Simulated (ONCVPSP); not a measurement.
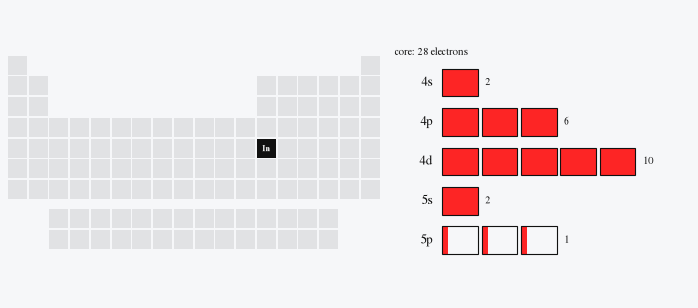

**Figure 1.** Left, the place of indium in the periodic table; right, the valence shells of the reference configuration: a box for each of the 2l + 1 orbitals, shaded by the share of the shell that is filled, with the electron count at the right.

## Pseudopotential generation for In (part 1 of 2)

- system: indium (In, Z = 49), core [Ar] 3d10, reference valence 4s2 4p6 4d10 5s2 5p1, valence charge 21.
- method: ONCV potential, PBE, fully relativistic, made with ONCVPSP 4.0.1

## The input
```
# ATOM AND REFERENCE CONFIGURATION
# atsym  z   nc   nv     iexc    psfile
  In 49.00    6    5        4      upf
#
#   n    l    f
    1    0    2.00
    2    0    2.00
    2    1    6.00
    3    0    2.00
    3    1    6.00
    3    2   10.00
    4    0    2.00
    4    1    6.00
    4    2   10.00
    5    0    2.00
    5    1    1.00
#
# PSEUDOPOTENTIAL AND OPTIMIZATION
# lmax
    2
#
#   l,   rc,      ep,       ncon, nbas, qcut
    0    1.10    0.00    4    8    9.60
    1    1.80    0.00    4    7    6.30
    2    1.30    0.00    4    8    9.40
#
# LOCAL POTENTIAL
# lloc, lpopt,  rc(5),   dvloc0
    4    3    0.95    0.00
#
# VANDERBILT-KLEINMAN-BYLANDER PROJECTORs
# l, nproj, debl
    0    2    0.80
    1    3    0.40
    2    2    1.30
#
# MODEL CORE CHARGE
# icmod, fcfact, rcfact
    2    0.30    0.80
#
# LOG DERIVATIVE ANALYSIS
# epsh1, epsh2, depsh
   -6.00    5.00    0.04
#
# OUTPUT GRID
# rlmax, drl
    6.00    0.01
#
# TEST CONFIGURATIONS
# ncnf
    4
# nvcnf
#   n    l    f
    5
    4    0    2.00
    4    1    6.00
    4    2   10.00
    5    0    2.00
    5    1    0.00
#
    5
    4    0    2.00
    4    1    6.00
    4    2   10.00
    5    0    1.00
    5    1    0.00
#
    5
    4    0    2.00
    4    1    6.00
    4    2   10.00
    5    0    0.00
    5    1    0.00
#
    5
    4    0    2.00
    4    1    6.00
    4    2   10.00
    5    0    1.00
    5    1    1.00
#
```

Hardware: 1 CPU thread, shared host.

Run as:
```bash
oncvpspr.x < In.dat > In.out
```

## Output (extracts)
```
ONCVPSP  (Optimized Norm-Conservinng Vanderbilt PSeudopotential)
relativistic version 4.0.1

#   n    l    f        energy (Ha)
    1    0    2.00    -1.0193078D+03
    2    0    2.00    -1.5257610D+02
    2    1    6.00    -1.3453133D+02    -1.4228092D+02
    3    0    2.00    -2.8954143D+01
    3    1    6.00    -2.3400809D+01    -2.4800607D+01
    3    2   10.00    -1.5770620D+01    -1.6057394D+01
    4    0    2.00    -4.3942470D+00
    4    1    6.00    -2.7939960D+00    -3.0382982D+00
    4    2   10.00    -6.7143675D-01    -7.0301751D-01
    5    0    2.00    -3.0161111D-01
    5    1    1.00    -8.9186277D-02    -1.0017406D-01

Reference configufation results
  iterations    22
  all-electron total energy (Ha)   -5.88321451D+03

Begin loop to  construct optimized pseudo wave functions
and semi-local pseudopoentials for all angular momenta

Calculating optimized projector #   1

 for l=   0

    Fraction of norm inside rc  0.824871
    Optimizing pswf for qcut=   9.58 a_B^-1,  ecut=  45.93 Ha
    Residual kinetic energy error=  1.61D-04 Ha

    Energy error per electron        Cutoff
         Ha          eV             Ha
         0.01000     0.27211       33.19
         0.00100     0.02721       40.39
         0.00010     0.00272       57.16
         0.00001     0.00027      142.76

Calculating optimized projector #   2

 for l=   0

    Fraction of norm inside rc  0.039554
    Optimizing pswf for qcut=   9.58 a_B^-1,  ecut=  45.93 Ha
    Residual kinetic energy error=  4.83D-05 Ha

    Energy error per electron        Cutoff
         Ha          eV             Ha
         0.01000     0.27211       27.20
         0.00100     0.02721       36.83
         0.00010     0.00272       43.68
         0.00001     0.00027       67.84

   Wellstate for l =  1  n =  6 kap= -2
     eigenvalue =   0.3108
     asymptotic potential =   0.8108
     half-point radius =  7.6741

Calculating optimized projector #   1

 for l=   1

    Fraction of norm inside rc  0.983111
    Optimizing pswf for qcut=   6.31 a_B^-1,  ecut=  19.90 Ha
    Residual kinetic energy error=  2.83D-04 Ha

    Energy error per electron        Cutoff
         Ha          eV             Ha
         0.01000     0.27211       15.07
         0.00100     0.02721       18.14
         0.00010     0.00272       29.33
         0.00001     0.00027       47.23

Calculating optimized projector #   2

 for l=   1

    Fraction of norm inside rc  0.055364
    Optimizing pswf for qcut=   6.31 a_B^-1,  ecut=  19.90 Ha
    Residual kinetic energy error=  5.67D-05 Ha

    Energy error per electron        Cutoff
         Ha          eV             Ha
         0.01000     0.27211       11.26
         0.00100     0.02721       15.68
         0.00010     0.00272       19.10
         0.00001     0.00027       29.18

Calculating optimized projector #   3

 for l=   1

    Fraction of norm inside rc  0.055386
    Optimizing pswf for qcut=   6.31 a_B^-1,  ecut=  19.90 Ha
    Residual kinetic energy error=  6.39D-05 Ha

    Energy error per electron        Cutoff
         Ha          eV             Ha
         0.01000     0.27211       11.43
         0.00100     0.02721       15.86
         0.00010     0.00272       19.23
         0.00001     0.00027       27.77

   Wellstate for l =  1  n =  6 kap=  1
     eigenvalue =   0.2998

Calculating optimized projector #   1

 for l=   1

    Fraction of norm inside rc  0.987249
    Optimizing pswf for qcut=   6.31 a_B^-1,  ecut=  19.90 Ha
    Residual kinetic energy error=  3.92D-04 Ha

    Energy error per electron        Cutoff
         Ha          eV             Ha
         0.01000     0.27211       15.47
         0.00100     0.02721       18.66
         0.00010     0.00272       37.53
         0.00001     0.00027       48.59

Calculating optimized projector #   2

 for l=   1

    Fraction of norm inside rc  0.068373
    Optimizing pswf for qcut=   6.31 a_B^-1,  ecut=  19.90 Ha
    Residual kinetic energy error=  1.10D-04 Ha

    Energy error per electron        Cutoff
         Ha          eV             Ha
         0.01000     0.27211       12.11
         0.00100     0.02721       16.46
         0.00010     0.00272       20.12
         0.00001     0.00027       35.16

Calculating optimized projector #   3

 for l=   1

    Fraction of norm inside rc  0.060794
    Optimizing pswf for qcut=   6.31 a_B^-1,  ecut=  19.90 Ha
    Residual kinetic energy error=  1.11D-04 Ha

    Energy error per electron        Cutoff
         Ha          eV             Ha
         0.01000     0.27211       12.07
         0.00100     0.02721       16.51
         0.00010     0.00272       20.01
         0.00001     0.00027       31.01

   Wellstate for l =  2  n =  5 kap= -3
     eigenvalue =   0.6286
     asymptotic potential =   1.1286
     half-point radius =  3.7451

Calculating optimized projector #   1

 for l=   2

    Fraction of norm inside rc  0.660609
    Optimizing pswf for qcut=   9.39 a_B^-1,  ecut=  44.06 Ha
    Residual kinetic energy error=  6.72D-05 Ha

    Energy error per electron        Cutoff
         Ha          eV             Ha
         0.01000     0.27211       29.85
         0.00100     0.02721       36.97
         0.00010     0.00272       43.27
         0.00001     0.00027      115.78

Calculating optimized projector #   2

 for l=   2

    Fraction of norm inside rc  0.080207
    Optimizing pswf for qcut=   9.39 a_B^-1,  ecut=  44.06 Ha
    Residual kinetic energy error=  2.18D-05 Ha

    Energy error per electron        Cutoff
         Ha          eV             Ha
         0.01000     0.27211       25.09
         0.00100     0.02721       33.38
         0.00010     0.00272       40.24
         0.00001     0.00027       47.43

   Wellstate for l =  2  n =  5 kap=  2
     eigenvalue =   0.5970

Calculating optimized projector #   1

 for l=   2

    Fraction of norm inside rc  0.672904
    Optimizing pswf for qcut=   9.39 a_B^-1,  ecut=  44.06 Ha
    Residual kinetic energy error=  7.85D-05 Ha

    Energy error per electron        Cutoff
         Ha          eV             Ha
         0.01000     0.27211       30.24
         0.00100     0.02721       37.30
         0.00010     0.00272       43.72
         0.00001     0.00027      120.42

Calculating optimized projector #   2

 for l=   2

    Fraction of norm inside rc  0.078238
    Optimizing pswf for qcut=   9.39 a_B^-1,  ecut=  44.06 Ha
    Residual kinetic energy error=  2.48D-05 Ha

    Energy error per electron        Cutoff
         Ha          eV             Ha
         0.01000     0.27211       25.39
         0.00100     0.02721       33.71
         0.00010     0.00272       40.68
         0.00001     0.00027       48.38

Construct Vanderbilt / Kleinmman-Bylander projectors

B matrix Hermiticity error, ll=  0  kap= -1
   1   2    6.8383D-04

  Orthonormal projector coefficients  1.9844E+01  2.3002E+00

B matrix Hermiticity error, ll=  1  kap= -2
   1   2    2.4369D-04
   1   3   -2.7167D-04
   2   3    8.7337D-06

  Orthonormal projector coefficients  1.3177E+01 -1.2737E+01  4.1787E+00

B matrix Hermiticity error, ll=  1  kap=  1
   1   2    2.8733D-04
   1   3   -3.0150D-04
   2   3    9.5031D-06

  Orthonormal projector coefficients -5.2197E+01  6.1619E+00 -4.4040E+00

B matrix Hermiticity error, ll=  2  kap= -3
   1   2    1.6718D-04

  Orthonormal projector coefficients  3.1330E+00  1.0927E+00

B matrix Hermiticity error, ll=  2  kap=  2
   1   2    1.7171D-04

  Orthonormal projector coefficients  3.4326E+00  1.2438E+00

 Orthonormal scalar projector coefficients, l =  1
 -2.1345E+01  7.6938E+00 -8.1884E-01  7.3640E-01 -1.3565E-03  6.9362E-05

 Orthonormal spin-orbit projector coefficients, l =  1
  3.5964E+01  4.7583E-01  2.7852E-01 -9.4388E-02  8.3033E-02 -1.9954E-03

 Orthonormal scalar projector coefficients, l =  2
  3.2382E+00  1.1654E+00  1.9423E-03  3.4115E-04

 Orthonormal spin-orbit projector coefficients, l =  2
 -2.4182E-01  5.9306E-02  9.9785E-03 -7.7667E-03

Model core correction analysis
  based on d2Exc/dn_idn_j

d2excae - all-electron derivatives

   -2.654346D-02   -2.385675D-02   -1.666738D-02   -1.690061D-03
   -7.276924D-04
   -2.385681D-02   -2.229231D-02   -1.677325D-02   -1.995732D-03
   -7.712494D-04
   -1.666746D-02   -1.677329D-02   -1.573600D-02   -5.199626D-03
   -2.128468D-03
   -1.690040D-03   -1.995665D-03   -5.199331D-03   -2.169159D-02
   -1.714586D-02
   -7.276926D-04   -7.712302D-04   -2.128211D-03   -1.714409D-02
   -2.125370D-02

d2excps - pseudofunction derivatives with no core correction

   -3.912104D-02   -3.446763D-02   -2.434573D-02   -2.552630D-03
   -1.110571D-03
   -3.446787D-02   -3.186882D-02   -2.397318D-02   -2.885286D-03
   -1.110843D-03
   -2.434605D-02   -2.397330D-02   -2.215415D-02   -6.758574D-03
   -2.690556D-03
   -2.552588D-03   -2.885106D-03   -6.757923D-03   -2.660948D-02
   -2.092437D-02
   -1.110582D-03   -1.110796D-03   -2.689926D-03   -2.092186D-02
   -2.567598D-02

rms 2nd derivative error    5.724531E-03

amplitude prefactor, scale prefactor
   12.1396    1.1488

d2excps - pseudofunction derivatives with core correction

   -3.497291D-02   -3.082668D-02   -2.306092D-02   -2.101377D-03
   -9.039409D-04
   -3.082687D-02   -2.855342D-02   -2.293030D-02   -2.477053D-03
   -9.173215D-04
   -2.306115D-02   -2.293037D-02   -2.183596D-02   -6.595781D-03
   -2.623660D-03
   -2.101304D-03   -2.476850D-03   -6.595129D-03   -2.656629D-02
   -2.090322D-02
   -9.039390D-04   -9.172654D-04   -2.623030D-03   -2.090071D-02
   -2.566538D-02

rms 2nd derivative error    4.377001E-03

Pseudoatom total energy -189.684308

Diagnostic tests using Vanderbilt-Kleinman-Bylander pseudopotentials
  relativistic with J = L +/- 1/2 projectors

   l  kap   rcore       rmatch      e in        delta e    norm test   slope test

   0  -1   1.1057592   1.1393324  -4.3942470  -0.0000222   1.0002546   1.0002749
   0  -1   1.1057592   1.1393324  -0.3016111   0.0000175   1.0001269   1.0001091

   1  -2   1.8059053   1.8607365  -2.7939960   0.0000040   1.0002304   1.0002176
   1   1   1.8059053   1.8607365  -3.0382982   0.0001211   1.0005778   1.0005809
   1  -2   1.8059053   1.8607365  -0.0891863   0.0000018   1.0000303   1.0000151
   1   1   1.8059053   1.8607365  -0.1001741   0.0000146   1.0001141   0.9999910
   1  -2   1.8059053   1.8607365   0.3108137   0.0000224   1.0001755   1.0001755
   1   1   1.8059053   1.8607365   0.3008835   0.0001320   1.0001904   1.0001904

   2  -3   1.3073866   1.3470817  -0.6714367  -0.0000013   1.0001437   1.0002156
   2   2   1.3073866   1.3470817  -0.7030175   0.0000380   1.0001560   1.0001638
   2  -3   1.3073866   1.3470817   0.6285633   0.0000431   1.0003233   1.0003233
   2   2   1.3073866   1.3470817   0.6229033   0.0000559   1.0003272   1.0003272

Diagnostic tests using Vanderbilt-Kleinman-Bylander pseudopotentials
  relativistic with scalar and spin-orbit non-local projectors

   l  kap   rcore       rmatch      e in        delta e    norm test   slope test

   0  -1   1.1057592   1.1393324  -4.3942470  -0.0000222   1.0002546   1.0002749
   0  -1   1.1057592   1.1393324  -0.3016111   0.0000175   1.0001269   1.0001091

   1  -2   1.8059053   1.8607365  -2.7939960   0.0000643   1.0002678   1.0002684
   1   1   1.8059053   1.8607365  -3.0382982   0.0001726   1.0006236   1.0006370
   1  -2   1.8059053   1.8607365  -0.0891863   0.0000074   1.0000833   0.9999930
   1   1   1.8059053   1.8607365  -0.1001741   0.0000194   1.0001495   0.9999661
   1  -2   1.8059053   1.8607365   0.3108137   0.0001323   1.0001483   1.0001483
   1   1   1.8059053   1.8607365   0.3008835   0.0002205   1.0001560   1.0001560

   2  -3   1.3073866   1.3470817  -0.6714367  -0.0006639   1.0001775   0.9994721
   2   2   1.3073866   1.3470817  -0.7030175  -0.0006351   1.0001958   0.9994614
   2  -3   1.3073866   1.3470817   0.6285633  -0.0009296   1.0002918   1.0002918
   2   2   1.3073866   1.3470817   0.6229033  -0.0009058   1.0002900   1.0002900

Ghost test for J = L + 1/2

 Testing for bound ghosts
   n   l    E NL Schr. Eq   E Basis Diag.   E Cutoff

   1   0       -4.394269       -4.394250    215.21
   2   0       -0.301594       -0.039876    215.21

   2   1       -2.793992       -2.793988     93.79
   3   1       -0.089185       -0.029256     93.79

   3   2       -0.671438       -0.668909    201.60

 Testing for highly-localized positive-energy ghosts
       l    <radius>/rc     E Basis Diag.   E Cutoff

       0        0.777928       14.987688    215.21  WARNING - GHOST(+)

Ghost test for J = L - 1/2

 Testing for bound ghosts
   n   l    E NL Schr. Eq   E Basis Diag.   E Cutoff

   1   0       -4.394269       -4.394250    215.21
   2   0       -0.301594       -0.039876    215.21

       1                       -7.881758     93.79  WARNING - GHOST(-)
   2   1       -3.038177       -3.038161     93.79
   3   1       -0.100159       -0.048110     93.79
```

(Continued in part 2.) Outcome of the run: generated, with a ghost state.

The ONCVPSP run behind this took 6.2 s of wall time on one thread (processor not recorded).
